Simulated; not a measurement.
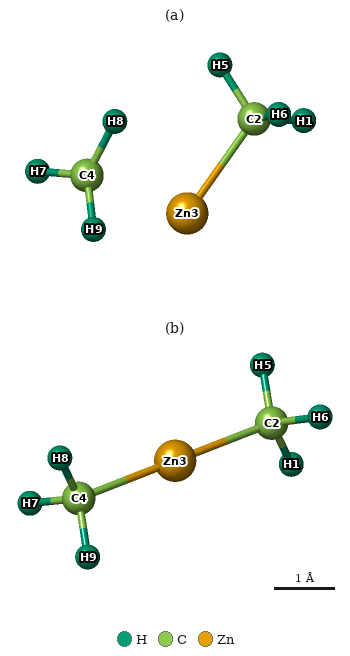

The structure of C2H6Zn before (top) and after (bottom) a relaxation, at one scale.

The picture is a ball-and-stick view, seen from a free direction.

Level of theory: RKS PBE0-D4/def2-TZVP. (force threshold 0.005 eV/Å; at most 200 steps)

Summarise the run.

The energy falls by 2.548 eV in 11 geometry steps. Largest force component: 2.8 eV/Å at the start, 0.00017 eV/Å at the end. The atom that moves furthest after the best rigid fit is Zn3 (1.44 Å). Largest moves by element: Zn 1.44 Å, H 1.09 Å, C 0.35 Å. Some distances before and after: Zn3–C4 2.530 → 1.942 Å, C2–Zn3 1.955 → 1.942 Å, C4–H7 1.082 → 1.093 Å. New bonds form, among them: Zn3–C4 (2.53 → 1.94 Å). Bond angles that change, for instance: H7–C4–H8 119.1° → 107.8°, H7–C4–H9 118.1° → 107.8°.

The PBE0-D4/def2-TZVP relaxation behind this (9 atoms in its input) took 13 s of wall time on 8 threads of Arm Neoverse V1. The host was shared, and the program was a development build.
